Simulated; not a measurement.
# How the atoms of Mg₃ZnO₄ vibrate

Mg₃ZnO₄, trigonal, space group P3m1 (No. 156), a = 3.280 Å and c = 10.179 Å. The arrows show how the atoms move in two of the vibrations at the zone centre; half a period later all arrows turn round. Modes computed with PBEsol by linear response (a plane-wave cutoff of 420 eV and 9 × 9 × 4 k-points), at the computed lattice constants.

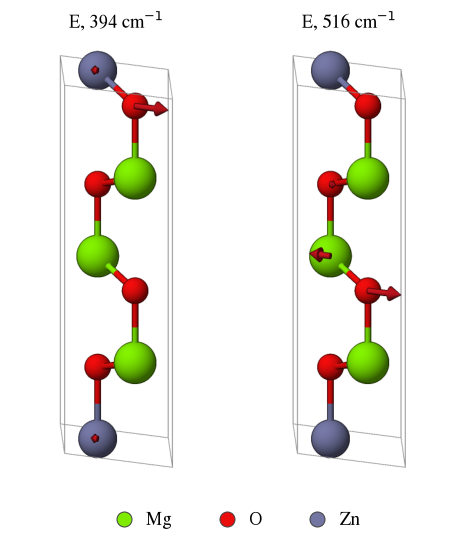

- The E mode at 394 cm⁻¹ is twofold, so the motion can also point elsewhere; in it O has 84 % of the kinetic energy. It is active in infrared absorption and Raman scattering.
- The E mode at 516 cm⁻¹ is twofold, so the motion can also point elsewhere; in it the Zn atom stays at rest and the Mg atoms and the O atoms move. It is active in infrared absorption and Raman scattering.
- For polar vibrations these are the transverse frequencies; the longitudinal partner, which the crystal's own electric field lifts, lies higher.

The structure was drawn up for calculations; no measured crystal of this kind stands behind it.

Cost of the run (DFPT phonons and Raman tensors, PBEsol, Mg3ZnO4, 8 atoms, k-mesh 9×9×4, cutoff 420 eV): 14 min of wall time on 8 threads of Arm Neoverse N1, shared host.
